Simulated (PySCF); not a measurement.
# HI: NMR shieldings, spin-spin couplings, relativistic core levels

Aim: compute the NMR shieldings, spin-spin couplings, relativistic core levels of HI (`I`).

Computed with PySCF 2.14.0 and routines of our own; the level stands in each step. Atoms count from 0.

### Step 1. The system as given

2 atoms, charge 0, multiplicity 1; geometry from: GFN2-xTB.

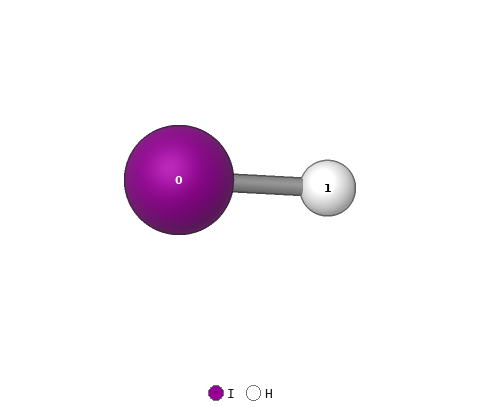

The starting geometry (iodine purple, hydrogen white).

### Step 2. Relaxing the molecule at PBE0-D3(BJ)/def2-SVP

What the job is given:

```
{"job": {"xc": "PBE0", "basis": "def2-SVP", "d3": "d3bj", "grid": 1, "maxiter": 30, "shake": 0.01, "kind": "geom"}, "charge": 0, "multiplicity": 1}
I      0.807470    -0.028280     0.001140
H     -0.789980    -0.000540    -0.013260
```

The run is started by

```bash
$ OMP_NUM_THREADS=1 python heavy_run.py task.json out
```

This one command runs all jobs of the session in turn.

The log of the run:

```text
step   0  E = -298.30698035  max force = 0.008041
step   1  E = -298.30712736  max force = 0.000265
step   2  E = -298.30712748  max force = 0.000150
optimisation converged
```

Run time: 1.5 s. Hardware: 1 thread of Arm Neoverse V1, shared host; peak memory 0.24 GiB.

Along the way:

```csv
step,energy from step 0 (eV),largest force component (eV/Å)
0,0.0000,0.4135
1,-0.0040,0.0136
2,-0.0040,0.0077
```

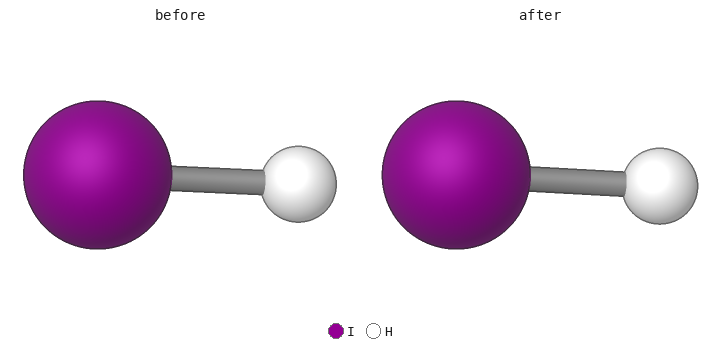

Before and after, at one scale.

The bond:

```csv
bond,before (Å),after (Å),change (Å)
I0–H1,1.598,1.617,+0.019
```

The final coordinates are the input of the step that follows.

```csv
at the end point,value
point group (found at 0.08 Å tolerance),Cinfv
"rotational constants (GHz, main isotopes)","193.3, 193.3"
dipole moment (D),0.66
```

### Step 3. NMR shieldings: PBE0/pcJ-2 I:dyall-v3z (triple-zeta basis), spin–orbit

What the job is given:

```
{"job": {"kind": "hnmr", "xc": "PBE0", "basis": {"default": "pcJ-2", "I": "dyall-v3z"}, "rel": "so"}, "charge": 0, "multiplicity": 1}
I      0.825553    -0.039757     0.004647
H     -0.790549     0.009937    -0.016461
```

Method: PBE0/pcJ-2 I:dyall-v3z GIAO NMR shielding, X2C with spin-orbit coupling, screened-nuclear two-electron part, Gaussian nuclei, gas phase.

The log of the run:

```text
spin-free SCF
coarse grid: 10504 points
cycle   1  E = -7115.9450917863  dE = -3.257e-01  |g| = 2.506e-01  |ddm| = 1.678e+00
cycle   2  E = -7115.9456057168  dE = -5.139e-04  |g| = 1.814e-01  |ddm| = 3.312e-01
cycle   3  E = -7115.9526270087  dE = -7.021e-03  |g| = 6.526e-02  |ddm| = 2.032e-01
cycle   4  E = -7115.9532592897  dE = -6.323e-04  |g| = 7.262e-03  |ddm| = 3.591e-02
cycle   5  E = -7115.9532759664  dE = -1.668e-05  |g| = 8.599e-04  |ddm| = 9.421e-03
cycle   6  E = -7115.9532760213  dE = -5.493e-08  |g| = 4.355e-04  |ddm| = 9.155e-04
final grid: 19416 points
cycle   7  E = -7115.9534147225  dE = -5.871e-05  |g| = 3.377e-02  |ddm| = 1.118e-03
cycle   8  E = -7115.9534147141  dE =  8.447e-09  |g| = 4.662e-04  |ddm| = 7.096e-04
cycle   9  E = -7115.9534147032  dE =  1.086e-08  |g| = 4.684e-04  |ddm| = 7.815e-04
cycle  10  E = -7115.9534147703  dE = -6.704e-08  |g| = 3.821e-05  |ddm| = 4.153e-04
cycle  11  E = -7115.9534147704  dE = -7.003e-11  |g| = 3.336e-06  |ddm| = 1.787e-05
converged SCF energy = -7115.9534147704
two-component SCF
cycle   1  E = -7115.0204044050  dE = -7.115e+03  |FDS-SDF| = 1.250e+02
cycle   2  E = -7117.1911005093  dE = -2.171e+00  |FDS-SDF| = 3.993e-01
cycle   3  E = -7117.1919071060  dE = -8.066e-04  |FDS-SDF| = 1.477e-02
cycle   4  E = -7117.1919440933  dE = -3.699e-05  |FDS-SDF| = 7.804e-03
cycle   5  E = -7117.1919493751  dE = -5.282e-06  |FDS-SDF| = 1.776e-03
cycle   6  E = -7117.1919511615  dE = -1.786e-06  |FDS-SDF| = 5.761e-04
cycle   7  E = -7117.1919513552  dE = -1.937e-07  |FDS-SDF| = 1.350e-04
cycle   8  E = -7117.1919513624  dE = -7.228e-09  |FDS-SDF| = 4.030e-05
converged, E = -7117.1919513624

Field gradients (au) and densities at the nuclei (bohr^-3)
atom        Vxx        Vyy        Vzz        centre      nuclear mean
  0 I     -5.7346    -5.7346    11.4693     248944.889     238991.142
  1 H     -0.0824    -0.0824     0.1649          0.377          0.377
without picture change
  0 I                           12.4544                    540920.561

Core orbital energies (eV)
atom   shell        mean    spread
  0 I  1s       -33019.030   0.000
  0 I  2s        -5126.398   0.000
  0 I  3s        -1045.421   0.000
  0 I  4s         -187.892   0.000
  0 I  5s          -19.849   0.000
  0 I  2p1/2     -4806.281   0.000
  0 I  2p3/2     -4508.035   0.032
  0 I  3p1/2      -912.921   0.000
  0 I  3p3/2      -856.208   0.089
  0 I  4p1/2      -141.080   0.000
  0 I  4p3/2      -129.986   0.210
  0 I  3d3/2      -623.475   0.090
  0 I  3d5/2      -611.710   0.116
  0 I  4d3/2       -54.284   0.268
  0 I  4d5/2       -52.526   0.357

Shielding tensors (ppm)
atom      isotropic    diamagn.    paramagn.     s11        s22        s33       span
  0 I      5752.83     5076.34      676.49    5351.70    5351.71    6555.08    1203.38
  1 H        45.41       28.42       16.98      44.08      44.08      48.07       3.99
```

Wall time 39 s (1 thread of Arm Neoverse V1, shared host); peak memory 0.78 GiB.

In short:

```csv
quantity,value
energy from spin-orbit coupling,-1.2385 Eh
```

### Step 4. Spin-spin couplings: PBE0/pcJ-2 I:dyall-v3z (triple-zeta basis), spin–orbit

What the job is given:

```
{"job": {"kind": "hj", "xc": "PBE0", "basis": {"default": "pcJ-2", "I": "dyall-v3z"}, "rel": "so", "atoms": [0]}, "charge": 0, "multiplicity": 1}
I      0.825553    -0.039757     0.004647
H     -0.790549     0.009937    -0.016461
```

Method: PBE0/pcJ-2 I:dyall-v3z indirect spin-spin coupling, X2C with spin-orbit coupling, screened-nuclear two-electron part, Gaussian nuclei, gas phase.

The log of the run:

```text
spin-free SCF
coarse grid: 10504 points
cycle   1  E = -7115.9450917863  dE = -3.257e-01  |g| = 2.506e-01  |ddm| = 1.678e+00
cycle   2  E = -7115.9456057168  dE = -5.139e-04  |g| = 1.814e-01  |ddm| = 3.312e-01
cycle   3  E = -7115.9526270087  dE = -7.021e-03  |g| = 6.526e-02  |ddm| = 2.032e-01
cycle   4  E = -7115.9532592897  dE = -6.323e-04  |g| = 7.262e-03  |ddm| = 3.591e-02
cycle   5  E = -7115.9532759664  dE = -1.668e-05  |g| = 8.599e-04  |ddm| = 9.421e-03
cycle   6  E = -7115.9532760213  dE = -5.493e-08  |g| = 4.355e-04  |ddm| = 9.155e-04
final grid: 19416 points
cycle   7  E = -7115.9534147225  dE = -5.871e-05  |g| = 3.377e-02  |ddm| = 1.118e-03
cycle   8  E = -7115.9534147141  dE =  8.447e-09  |g| = 4.662e-04  |ddm| = 7.096e-04
cycle   9  E = -7115.9534147032  dE =  1.086e-08  |g| = 4.684e-04  |ddm| = 7.815e-04
cycle  10  E = -7115.9534147703  dE = -6.704e-08  |g| = 3.821e-05  |ddm| = 4.153e-04
cycle  11  E = -7115.9534147704  dE = -7.003e-11  |g| = 3.336e-06  |ddm| = 1.787e-05
converged SCF energy = -7115.9534147704
two-component SCF
cycle   1  E = -7115.0204044050  dE = -7.115e+03  |FDS-SDF| = 1.250e+02
cycle   2  E = -7117.1911005093  dE = -2.171e+00  |FDS-SDF| = 3.993e-01
cycle   3  E = -7117.1919071060  dE = -8.066e-04  |FDS-SDF| = 1.477e-02
cycle   4  E = -7117.1919440933  dE = -3.699e-05  |FDS-SDF| = 7.804e-03
cycle   5  E = -7117.1919493751  dE = -5.282e-06  |FDS-SDF| = 1.776e-03
cycle   6  E = -7117.1919511615  dE = -1.786e-06  |FDS-SDF| = 5.761e-04
cycle   7  E = -7117.1919513552  dE = -1.937e-07  |FDS-SDF| = 1.350e-04
cycle   8  E = -7117.1919513624  dE = -7.228e-09  |FDS-SDF| = 4.030e-05
converged, E = -7117.1919513624

Indirect spin-spin couplings
  i        j     bonds      J/Hz   K/1e19 T2/J   anisotropy/Hz
  0 127I    1   1H    1     -220.47      -91.10       561.6
```

Run time: 33 s. Hardware: 1 thread of Arm Neoverse V1, shared host; peak memory 0.6 GiB.

Key values:

```csv
quantity,value
energy from spin-orbit coupling,-1.2385 Eh
```

### Step 5. Relativistic core levels: PBE0/pcJ-2 I:dyall-v3z (triple-zeta basis), spin–orbit

What the job is given:

```
{"job": {"kind": "hxps", "xc": "PBE0", "basis": {"default": "pcJ-2", "I": "dyall-v3z"}, "rel": "so", "holes": [[0, "3d"], [0, "4d"]]}, "charge": 0, "multiplicity": 1}
I      0.825553    -0.039757     0.004647
H     -0.790549     0.009937    -0.016461
```

Level: PBE0/pcJ-2 I:dyall-v3z core ionisation, delta-SCF with one localised hole, X2C with spin-orbit coupling, screened-nuclear two-electron part, Gaussian nuclei, gas phase.

The log of the run:

```text
spin-free SCF
coarse grid: 10504 points
cycle   1  E = -7115.9450917863  dE = -3.257e-01  |g| = 2.506e-01  |ddm| = 1.678e+00
cycle   2  E = -7115.9456057168  dE = -5.139e-04  |g| = 1.814e-01  |ddm| = 3.312e-01
cycle   3  E = -7115.9526270087  dE = -7.021e-03  |g| = 6.526e-02  |ddm| = 2.032e-01
cycle   4  E = -7115.9532592897  dE = -6.323e-04  |g| = 7.262e-03  |ddm| = 3.591e-02
cycle   5  E = -7115.9532759664  dE = -1.668e-05  |g| = 8.599e-04  |ddm| = 9.421e-03
cycle   6  E = -7115.9532760213  dE = -5.493e-08  |g| = 4.355e-04  |ddm| = 9.155e-04
final grid: 19416 points
cycle   7  E = -7115.9534147225  dE = -5.871e-05  |g| = 3.377e-02  |ddm| = 1.118e-03
cycle   8  E = -7115.9534147141  dE =  8.447e-09  |g| = 4.662e-04  |ddm| = 7.096e-04
cycle   9  E = -7115.9534147032  dE =  1.086e-08  |g| = 4.684e-04  |ddm| = 7.815e-04
cycle  10  E = -7115.9534147703  dE = -6.704e-08  |g| = 3.821e-05  |ddm| = 4.153e-04
cycle  11  E = -7115.9534147704  dE = -7.003e-11  |g| = 3.336e-06  |ddm| = 1.787e-05
converged SCF energy = -7115.9534147704
two-component SCF
cycle   1  E = -7115.0204044050  dE = -7.115e+03  |FDS-SDF| = 1.250e+02
cycle   2  E = -7117.1911005093  dE = -2.171e+00  |FDS-SDF| = 3.993e-01
cycle   3  E = -7117.1919071060  dE = -8.066e-04  |FDS-SDF| = 1.477e-02
cycle   4  E = -7117.1919440933  dE = -3.699e-05  |FDS-SDF| = 7.804e-03
cycle   5  E = -7117.1919493751  dE = -5.282e-06  |FDS-SDF| = 1.776e-03
cycle   6  E = -7117.1919511615  dE = -1.786e-06  |FDS-SDF| = 5.761e-04
cycle   7  E = -7117.1919513552  dE = -1.937e-07  |FDS-SDF| = 1.350e-04
cycle   8  E = -7117.1919513624  dE = -7.228e-09  |FDS-SDF| = 4.030e-05
converged, E = -7117.1919513624

Field gradients (au) and densities at the nuclei (bohr^-3)
atom        Vxx        Vyy        Vzz        centre      nuclear mean
  0 I     -5.7346    -5.7346    11.4693     248944.889     238991.142
  1 H     -0.0824    -0.0824     0.1649          0.377          0.377
without picture change
  0 I                           12.4544                    540920.561

Core orbital energies (eV)
atom   shell        mean    spread
  0 I  1s       -33019.030   0.000
  0 I  2s        -5126.398   0.000
  0 I  3s        -1045.421   0.000
  0 I  4s         -187.892   0.000
  0 I  5s          -19.849   0.000
  0 I  2p1/2     -4806.281   0.000
  0 I  2p3/2     -4508.035   0.032
  0 I  3p1/2      -912.921   0.000
  0 I  3p3/2      -856.208   0.089
  0 I  4p1/2      -141.080   0.000
  0 I  4p3/2      -129.986   0.210
  0 I  3d3/2      -623.475   0.090
  0 I  3d5/2      -611.710   0.116
  0 I  4d3/2       -54.284   0.268
  0 I  4d5/2       -52.526   0.357

hole in 3d5/2 of atom 0
cycle   1  E = -7093.5538421825  dE = -7.094e+03  |FDS-SDF| = 4.789e+00
cycle   2  E = -7093.8365250003  dE = -2.827e-01  |FDS-SDF| = 3.447e+00
cycle   3  E = -7094.2355110179  dE = -3.990e-01  |FDS-SDF| = 1.020e-01
cycle   4  E = -7094.2364000743  dE = -8.891e-04  |FDS-SDF| = 4.939e-02
cycle   5  E = -7094.2369129630  dE = -5.129e-04  |FDS-SDF| = 6.821e-03
cycle   6  E = -7094.2369225289  dE = -9.566e-06  |FDS-SDF| = 6.545e-04
cycle   7  E = -7094.2369226021  dE = -7.326e-08  |FDS-SDF| = 1.148e-04
converged, E = -7094.2369226021
hole in 4d5/2 of atom 0
cycle   1  E = -7114.8984594650  dE = -7.115e+03  |FDS-SDF| = 1.251e+00
cycle   2  E = -7114.9977934854  dE = -9.933e-02  |FDS-SDF| = 1.210e+00
cycle   3  E = -7115.0901195973  dE = -9.233e-02  |FDS-SDF| = 9.670e-02
cycle   4  E = -7115.0915069414  dE = -1.387e-03  |FDS-SDF| = 1.024e-02
cycle   5  E = -7115.0915195914  dE = -1.265e-05  |FDS-SDF| = 5.114e-03
cycle   6  E = -7115.0915261469  dE = -6.555e-06  |FDS-SDF| = 7.792e-04
cycle   7  E = -7115.0915264921  dE = -3.451e-07  |FDS-SDF| = 2.701e-04
cycle   8  E = -7115.0915266022  dE = -1.102e-07  |FDS-SDF| = 7.189e-05
cycle   9  E = -7115.0915266112  dE = -8.950e-09  |FDS-SDF| = 1.193e-05
converged, E = -7115.0915266112

Core binding energies (eV)
atom   line    delta-SCF   -orbital   splitting
  0 I  3d5/2     624.606     611.71    11.765
  0 I  4d5/2      57.068      52.53     1.759
```

Run time: 31 s. Hardware: 1 thread of Arm Neoverse V1, shared host; peak memory 0.76 GiB.

Key values:

```csv
quantity,value
energy from spin-orbit coupling,-1.2385 Eh
```

### Step 6. Summary of results

```
                                                                                        quantity                                    value
                                                                                     point group                                    Cinfv
                                                            rotational constants (main isotopes)                       193.31, 193.31 GHz
energy from spin-orbit coupling (step 3, PBE0/pcJ-2 I:dyall-v3z (triple-zeta basis), spin–orbit)                               -1.2385 Eh
                     shieldings (step 3, PBE0/pcJ-2 I:dyall-v3z (triple-zeta basis), spin–orbit)                   I0 5752.8, H1 45.4 ppm
energy from spin-orbit coupling (step 4, PBE0/pcJ-2 I:dyall-v3z (triple-zeta basis), spin–orbit)                               -1.2385 Eh
       largest reduced coupling (step 4, PBE0/pcJ-2 I:dyall-v3z (triple-zeta basis), spin–orbit)  I0–H1: J = -220.5 Hz, K = -91·10¹⁹ T²/J
        I0 3d5/2 binding energy (step 5, PBE0/pcJ-2 I:dyall-v3z (triple-zeta basis), spin–orbit)                 624.6 eV, 3d3/2 636.4 eV
        I0 4d5/2 binding energy (step 5, PBE0/pcJ-2 I:dyall-v3z (triple-zeta basis), spin–orbit)                   57.1 eV, 4d3/2 58.8 eV
energy from spin-orbit coupling (step 5, PBE0/pcJ-2 I:dyall-v3z (triple-zeta basis), spin–orbit)                               -1.2385 Eh
```

The optimisation took 2 steps and gained 0.004 eV; among the close pairs (by a distance rule), I0–H1 changed most, from 1.598 to 1.617 Å. In step 3, I0 has the widest tensor, 1203 ppm.
